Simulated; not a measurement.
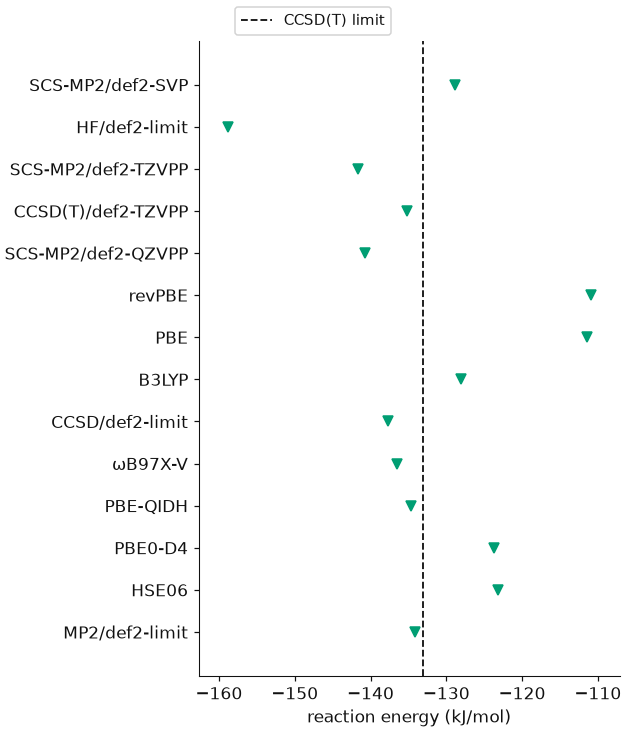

Electronic reaction energy of CH₄OSSi (OC1[SiH2]S1) → CH₄OSSi (C1O[SiH2]S1) (SMILES in brackets) at several levels (functionals in def2-TZVPP unless a basis is named), isolated molecules at PBE0-D4 triple-zeta geometries, minima by their frequencies, no zero-point or thermal terms. The line is frozen-core CCSD(T) at the basis limit (MP2 extrapolated from triple and quadruple zeta, plus CCSD(T) less MP2 in a smaller set). PBE-QIDH holds a correlation term that converges slowly with the basis, so part of the distance to the limit is basis error. No dispersion term is added to revPBE, PBE, B3LYP, PBE-QIDH and HSE06. The distance of SCS-MP2/def2-SVP, SCS-MP2/def2-TZVPP, CCSD(T)/def2-TZVPP and SCS-MP2/def2-QZVPP to the limit includes basis error.

Q: What range do the values span, the line included?

A: From −158.8 kJ/mol (HF/def2-limit) to −111.0 kJ/mol (revPBE).

Q: Give the values.

A:
| level | kJ/mol | less CCSD(T) limit |
| --- | --- | --- |
| SCS-MP2/def2-SVP | −128.9 | 4.2 |
| HF/def2-limit | −158.8 | −25.7 |
| SCS-MP2/def2-TZVPP | −141.6 | −8.5 |
| CCSD(T)/def2-TZVPP | −135.2 | −2.1 |
| SCS-MP2/def2-QZVPP | −140.8 | −7.6 |
| revPBE | −111.0 | 22.2 |
| PBE | −111.5 | 21.6 |
| B3LYP | −128.0 | 5.1 |
| CCSD/def2-limit | −137.7 | −4.6 |
| ωB97X-V | −136.5 | −3.4 |
| PBE-QIDH | −134.7 | −1.6 |
| PBE0-D4 | −123.8 | 9.4 |
| HSE06 | −123.1 | 10.0 |
| MP2/def2-limit | −134.2 | −1.0 |
| CCSD(T) limit | −133.1 | 0.0 |
